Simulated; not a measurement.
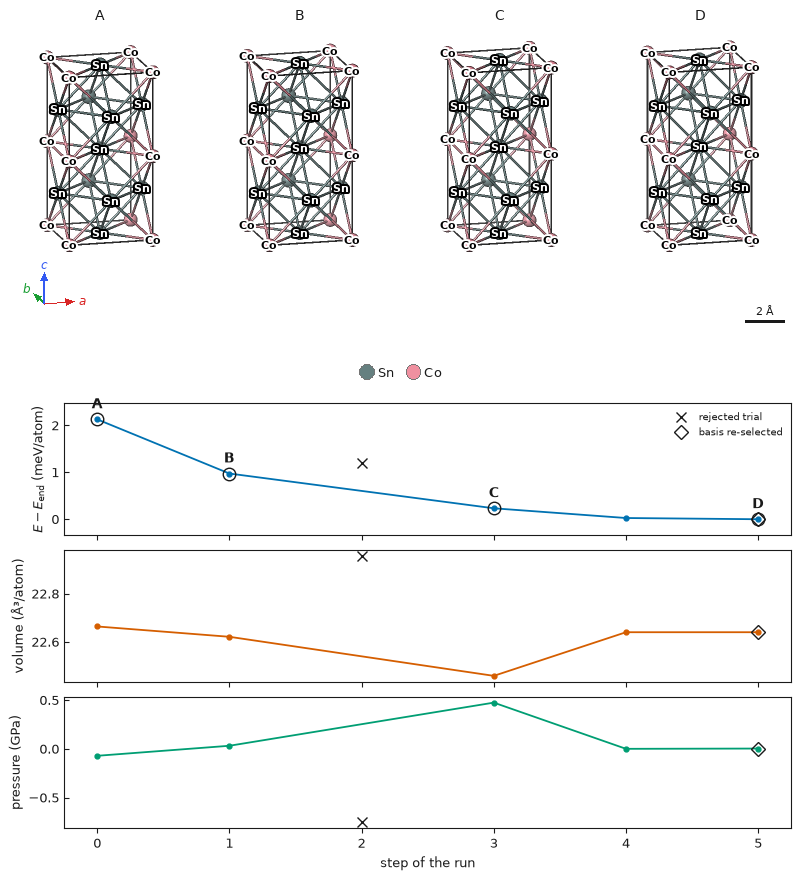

Frames of a relaxation of solid CoSn3 (built on the Cu3Au (L1_2) type), marked on the history of the run. Style: ball-and-stick. Shown: the cell of the calculation, slightly off an axis.

Case: antiferromagnetic, doubled cell, propagation vector (0, 0, 1/2).

These are results of DFT PBE, scalar-relativistic, plane waves, PAW, not measurements. (plane-wave cutoff 420 eV; k-point mesh 10 × 10 × 5; occupations gaussian; smearing width 0.1 eV; collinear spin; cell and atoms relaxed; force threshold 0.01 eV/Å; at most 60 steps)

**Describe the path.**

The atoms keep their places relative to the cell (all moves are under 0.005 Å). The drawn cell changes as follows: a = b 4.492 → 4.422 Å (−1.6 %), c 8.985 → 9.262 Å (+3.1 %); the volume changes by −0.1 %. Near-neighbour distances that change, for instance: Sn–Sn 3.177 → 3.127 Å, Co–Sn 3.177 → 3.127 Å, Co–Sn 3.177 → 3.202 Å, Sn–Sn 3.177 → 3.202 Å. The space group (tolerance 0.01 Å) goes from Pm-3m (No. 221) to P4/mmm (No. 123). After 3 accepted moves (5 points after the start) the energy has fallen by 2.1 meV per atom. All forces vanish by symmetry, so only the cell relaxes. The pressure goes from −0.07 to 0.00 GPa. The line search rejected the trial step at point 2 of the run. The SCF was repeated once at an unchanged geometry on a basis and grid sized afresh for the cell, which shifted the energy by less than 0.05 meV per atom at most. The run took 7.2 min on 1 thread of Intel(R) Xeon(R) Platinum 8375C CPU @ 2.90GHz (Ice Lake), on a shared host, peak memory 1.2 GiB. From step 0 to 1: volume −0.2 %, energy −1.2 meV per atom. From step 1 to 3: volume −0.7 %, energy −0.7 meV per atom. From step 3 to 5: volume +0.8 %, energy −0.2 meV per atom.

```csv
step,"E − E(0), meV/atom","pressure, GPa","volume, Å³/atom",note
0,0.00,-0.07,22.664,
1,-1.16,0.03,22.621,
2,-0.92,-0.75,22.957,rejected
3,-1.90,0.48,22.459,
4,-2.10,0.00,22.640,
5,-2.13,0.00,22.640,"same geometry, new basis"
```
